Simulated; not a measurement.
## Run report: C4H11Ge, single-point calculation

The run: single-point calculation of C4H11Ge, multiplicity 2. Method and program: B3LYP/def2-SVP, UKS.

The geometry was optimised with wB97X-V/def2-SVP.

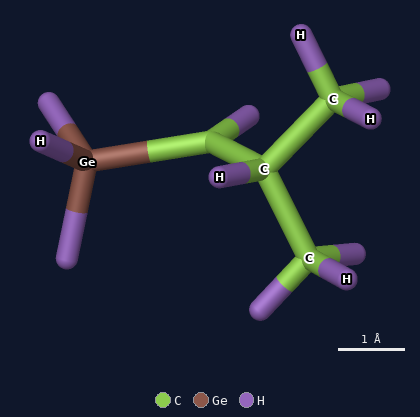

*The input geometry (stick view, seen at a tilt). Sticks mark near contacts.*

Input file
```yaml
crystal:
  periodic: [false, false, false]
  atoms:
    - {symbol: C, position_ang: [-1.224041, -0.201305, 1.358963]}
    - {symbol: C, position_ang: [0.129270, -0.084428, 0.629815]}
    - {symbol: C, position_ang: [1.082870, -1.202808, 1.074394]}
    - {symbol: C, position_ang: [-0.071426, -0.098593, -0.861991]}
    - {symbol: Ge, position_ang: [-0.185314, 1.484098, -1.952832]}
    - {symbol: H, position_ang: [-1.906810, 0.616118, 1.074489]}
    - {symbol: H, position_ang: [-1.082351, -0.164866, 2.452815]}
    - {symbol: H, position_ang: [-1.717967, -1.156860, 1.111186]}
    - {symbol: H, position_ang: [0.578220, 0.885061, 0.920355]}
    - {symbol: H, position_ang: [0.665500, -2.192360, 0.817401]}
    - {symbol: H, position_ang: [2.064554, -1.111690, 0.581919]}
    - {symbol: H, position_ang: [1.242318, -1.176646, 2.165745]}
    - {symbol: H, position_ang: [-0.281861, -1.080722, -1.311858]}
    - {symbol: H, position_ang: [0.025632, 1.128665, -3.433920]}
    - {symbol: H, position_ang: [-1.562573, 2.169415, -1.811952]}
    - {symbol: H, position_ang: [0.884659, 2.497563, -1.503239]}
basis:
  gaussian:
    orbitals: def2-SVP
magnetization:
  spin_polarized: true
  initial_magnetization: 1
hamiltonian:
  xc: {name: B3LYP}
```

Machine: 8 threads of Arm Neoverse V1, 24 GiB of memory available, shared host.

Launched with:
```bash
dft run molecule.yaml --threads 8 --pin off --max-ram 17400MiB --events-out events.jsonl --progress --plain --runs-dir runs
```

What the program printed
```
Functional definition: B3LYP
  name "B3LYP"
  parameter a0 = 0.2
  parameter ax = 0.72
  parameter ac = 0.81
  exchange = (1 - a0 - ax)*slater_x + ax*b88_x + a0*exact_x
  correlation = (1 - ac)*vwn_rpa_c + ac*lyp_c
1473 factors; integrals over basis functions are off by at most 1.3e-3 eV
mean field evaluation 1: about -60825.7750 eV, gradient 4.3e1 eV
mean field evaluation 2: about -60818.0351 eV, gradient 5.7e1 eV
mean field evaluation 4: about -60835.1423 eV, gradient 2.7e0 eV
mean field evaluation 8: about -60835.3312 eV, gradient 1.7e-1 eV
mean field evaluation 16: about -60835.3314 eV, gradient 2.4e-4 eV
mean field -60835.33136247 eV, -2235.6571919023 hartree, gradient 7.2e-5 eV, S^2 0.754302; 0 other end points of the search recorded, 0 dependent functions left out
reference -60835.33164885 eV, -2235.6572024262 hartree; 34, 33 occupied and 109, 110 virtual orbitals, 1473 factors
Total energy: -60835.33164885 eV, -2235.6572024262 hartree
```

Results in brief

```tsv
quantity	value
outcome	converged
total energy	−2235.657202 hartree
basis functions	143
⟨S²⟩	0.754
SCF solution under orbital rotations	stable
wall time	2.2 s (CPU time 15 s)
peak memory	0.57 GiB
```
